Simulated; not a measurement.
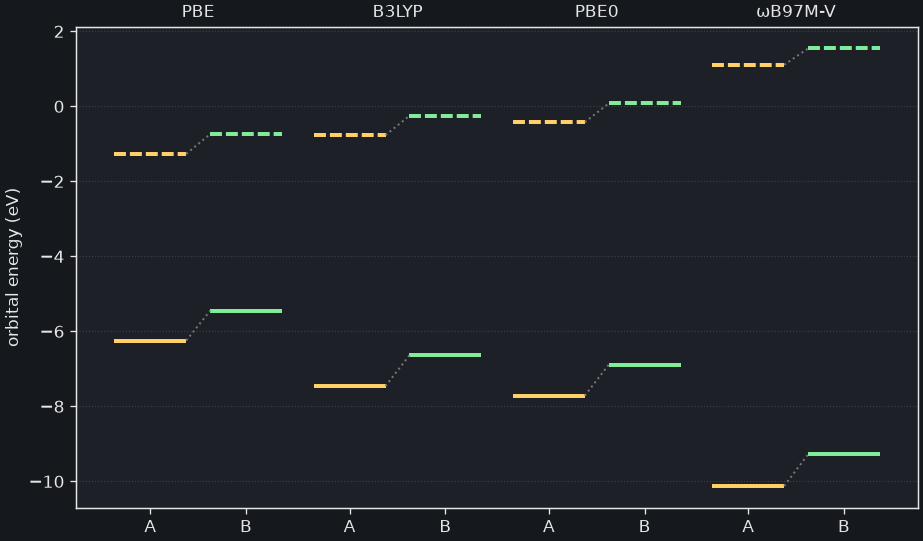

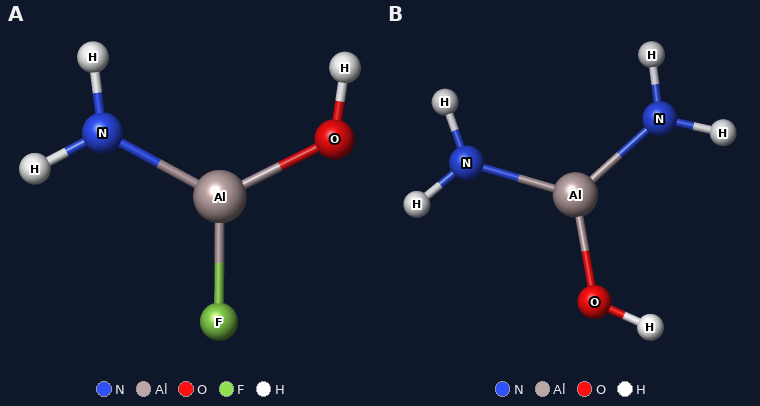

One change: A, AlNH₃OF (SMILES [NH2][Al]([OH])[F]), becomes B, AlN₂H₅O (SMILES [NH2][Al]([NH2])[OH]). F on Al is replaced by NH₂. HOMO (solid) and LUMO (dashed) computed in def2-TZVPP at PBE0-D4/def2-TZVP geometries, both minima by their frequencies, gas phase. Empty levels above zero depend strongly on the basis.

What does the change do to HOMO and LUMO?

Answer. PBE: the HOMO rises by 0.79 eV, the LUMO rises by 0.53 eV, and the separation goes from 4.98 to 4.71 eV. B3LYP: the HOMO rises by 0.82 eV, the LUMO rises by 0.52 eV, and the separation goes from 6.69 to 6.38 eV. PBE0: the HOMO rises by 0.82 eV, the LUMO rises by 0.50 eV, and the separation goes from 7.29 to 6.97 eV. ωB97M-V: the HOMO rises by 0.84 eV, the LUMO rises by 0.44 eV, and the separation goes from 11.23 to 10.82 eV.

Do the functionals agree on the effect?

Answer. They agree on the direction for both levels; the HOMO shift lies between 0.79 and 0.84 eV and the LUMO shift between 0.44 and 0.53 eV, while the separations themselves differ by up to 6.3 eV between functionals.
